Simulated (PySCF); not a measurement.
## Electronic structure of C3H11GaOSi (SMILES C[O][GaH][CH2][SiH2]C) in real space

```xyz
17

C     2.8272   -1.2795    0.4320
O     2.0500   -0.1213    0.6210
Ga    0.8984    1.1488    0.4960
C    -0.4756    1.2834   -1.0016
Si   -2.1457    0.6059   -0.3853
C    -1.7979   -0.7010    0.9516
H     2.2327   -2.0859   -0.0058
H     3.6683   -1.0631   -0.2323
H     3.2168   -1.6146    1.3972
H     1.1777    2.0641    1.7199
H    -0.1056    0.6820   -1.8373
H    -0.5871    2.3090   -1.3542
H    -2.8836   -0.0166   -1.4968
H    -2.9500    1.6967    0.1891
H    -1.1864   -1.5093    0.5528
H    -1.2414   -0.2486    1.7776
H    -2.7046   -1.1378    1.3596
```

Geometry: GFN2-xTB.

Method: PySCF 2.14.0, CAM-B3LYP/def2-SVPD, SCF density, gas phase.

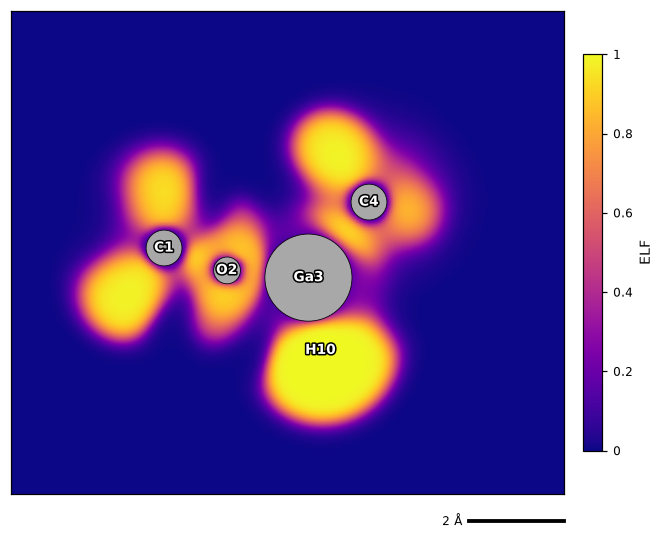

Figure 1. Electron localisation function on the plane of atoms O2, Ga3 and H10. Grey discs cover the atomic cores.

> Describe what can be read from this map.

- The plane passes through C, O, Ga and H nuclei.
- C–O (1.41 Å): the ELF peaks at about 0.90 between the atoms; a polar covalent bond.
- Ga–O (1.72 Å): the ELF peaks at about 0.80 in the valence shell of O, 0.5 Å from its nucleus, and is about 0.15 at the midpoint.
- C–Ga (2.04 Å): the ELF peaks at about 0.90 in the valence shell of C, 0.7 Å from its nucleus, and is about 0.60 at the midpoint.
- Ga–H (1.55 Å): the ELF climbs to about 1 towards the hydrogen.
- The ELF also peaks beside O2, away from the bonds: lone-pair regions.

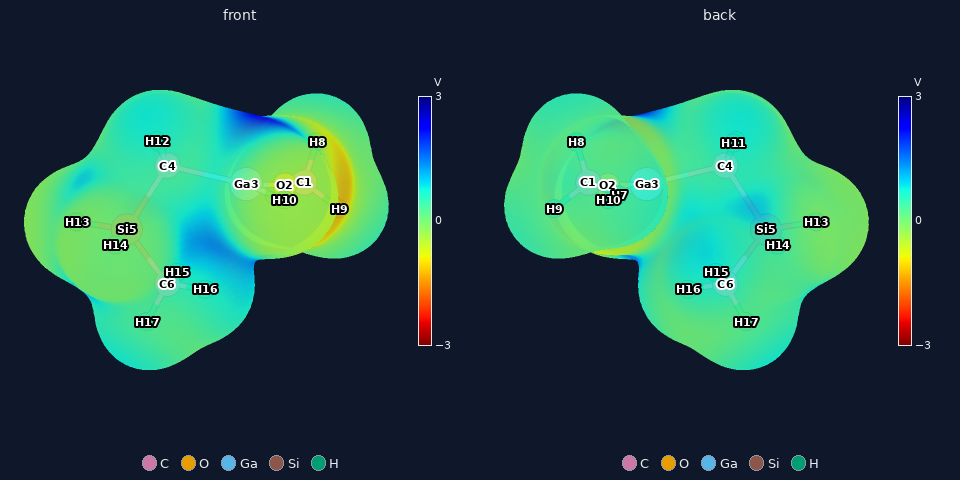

Figure 2. The molecular electrostatic potential painted on the density surface at 0.002 e/bohr³, seen from the front and from behind; the colour scale runs from red (negative) to blue (positive).

> Which sites attract a positive test charge, and which a negative one?

A positive charge is drawn to the negative regions and a negative charge to the positive ones. The most negative region (about −1.2 V, or −28 kcal/mol for a unit charge) lies over O2, the most positive (about +2.1 V, or +48 kcal/mol for a unit charge) over Ga3. O2 is a likely acceptor of a hydrogen bond.

> What dipole moment does the calculation give?

Its dipole moment is 0.96 D.

The TDDFT CAM-B3LYP/def2-SVPD run behind this (17 atoms in its input) took 38 s (wall time) on one thread of AMD EPYC 9R45, with a peak memory of 1.1 GiB. The host was shared with other jobs.
